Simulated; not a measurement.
## Y2SOF2 (built on the sites of a database entry of YSF), mode at Γ of 124.4i cm⁻¹, pattern of space group no. 6: energy from the parent against largest atomic shift, fitted and tested on a withheld row

System: Y2SOF2 (built on the sites of a database entry of YSF), mode at Γ of 124.4i cm⁻¹, pattern of space group no. 6, 2 Y, 1 O, 1 S and 2 F in the cell. Cell as run: a = 3.465, b = 3.465, c = 7.101 Å, angles 90.0, 90.0, 90.0°, 6 atoms. From the study “Y2SOF2 (built on the sites of a database entry of YSF): a soft mode frozen in”.

Method: DFT PBEsol, scalar-relativistic, plane waves, PAW. Settings shared by all rows: cutoff 420 eV. Each path keeps the symmetry of its pattern, so a lower phase may lie along a pattern not tried. The starting cell was built on a prototype and not taken from a measurement, so the phase need not exist.

Results; the value marked ? is withheld:

```csv
largest atomic shift (Å),energy from the parent (meV/atom)
0,0.00
0.04,-0.22
0.08,-0.84
0.14,-2.20
0.22,-3.44
0.32,?
0.45,22.76
```

**Question.** Choose a law, fit it, and give the withheld energy from the parent (largest atomic shift = 0.32 Å).

**Law.** Measured from the parent, where it is zero, the energy is expanded in even powers of the amplitude, as for a mode whose two signs are alike. In symbols, E = c2 u² + c4 u⁴ + c6 u⁶, with energy from the parent in meV/atom.

**Fit.** Least squares on 5 rows gives c2 = -141.329, c4 = 1513.76 and c6 = -1287.89.

```csv
largest atomic shift (Å),computed,fit,computed − fit
0.04,-0.22,-0.222,0.002
0.08,-0.84,-0.843,0.003
0.14,-2.20,-2.198,-0.002
0.22,-3.44,-3.440,0.000
0.45,22.76,22.760,0.000
```

The quadratic term is negative, so the parent is unstable along this mode; the fit's minimum lies at u = 0.223 Å, 3.44 meV/atom down.

**Prediction.** At largest atomic shift = 0.32 Å the law predicts 0.018 meV/atom. The computed value is -0.07 meV/atom, 0.088 below the prediction. The row lies between fitted rows, so this is an interpolation. The miss is 49 times the rms residual of the fit, 0.002.

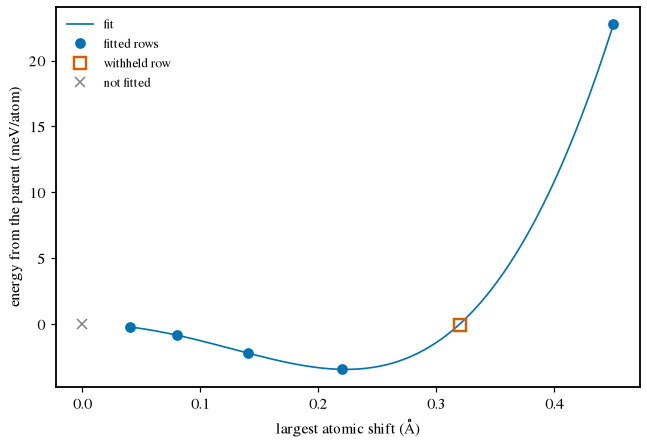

The rows, the fitted law and the withheld row.

Measured cost of this study's runs, whether or not they are used above (PBEsol, Y2SOF2, 6 atoms, cutoff 420 eV), all on 8 threads of Arm Neoverse V2, shared host:

| run | k-mesh | q-mesh | runs | wall time |
| --- | --- | --- | --- | --- |
| SCF | 6×6×4 | – | 1 | 1.1 s |
| cell relaxation | 6×6×4 | – | 2 | 13 to 15 s each |
| cell relaxation | 8×8×4 | – | 3 | 9.7 to 32 s each |
| DFPT phonons | 8×8×4 | – | 1 | 64 s |
| DFPT phonons | 8×8×4 | 2×2×1 | 1 | 74 s |
| SCF | 8×8×4 | – | 14 | 1.2 to 2.3 s each |
| DFPT phonons | 6×6×4 | – | 1 | 59 s |

[Logs are printed without paths, hosts, clocks, repeated set-up lines and the standing remarks that a program may print on its own settings, such as how far it seeks lower states.]

[Hosts, paths, dates, database ids (printed as entryN), source tags and the programs' standing remarks are cut or masked in the printed files.]
